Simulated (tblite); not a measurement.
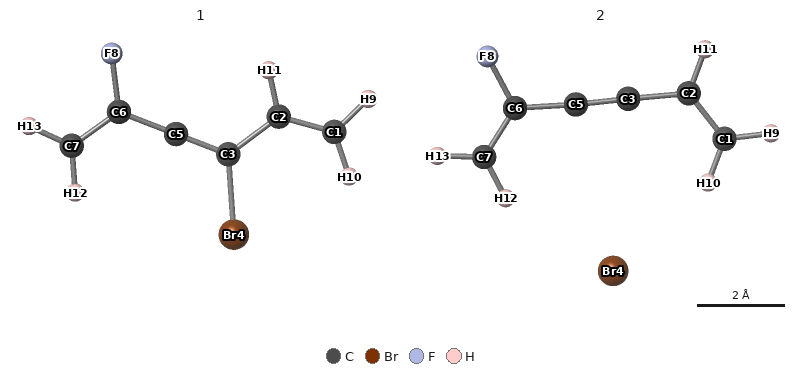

Two geometries of C6H5BrF (multiplicity 2), drawn at one scale. One is the start of a relaxation, the other its converged end. A ball-and-stick model, seen face on.

Theory: GFN2-xTB geometry optimisation, gas phase (tblite). 

**Which geometry has the lower energy?**

Structure 2 is the relaxed one. The energy falls by 70.7 kJ/mol in 69 geometry steps. The atom that moves furthest after the best rigid fit is C3 (1.28 Å). By element the largest moves are C 1.28 Å, Br 0.96 Å, H 0.96 Å, F 0.56 Å. Near-neighbour distances that change, for instance: C3–Br4 1.857 → 3.987 Å, C2–Br4 2.912 → 4.450 Å, Br4–C5 2.676 → 3.937 Å, C3–C5 1.291 → 1.213 Å. Bonds break: C3–Br4 (1.86 → 3.99 Å). Among the angles between lasting bonds that change: C2–C3–C5 121.9° → 179.0°, C1–C2–C3 127.6° → 123.0°, C1–C2–H11 117.5° → 121.6°. Cost: 0.56 s on 1 thread of Arm Neoverse V1, on a shared host.
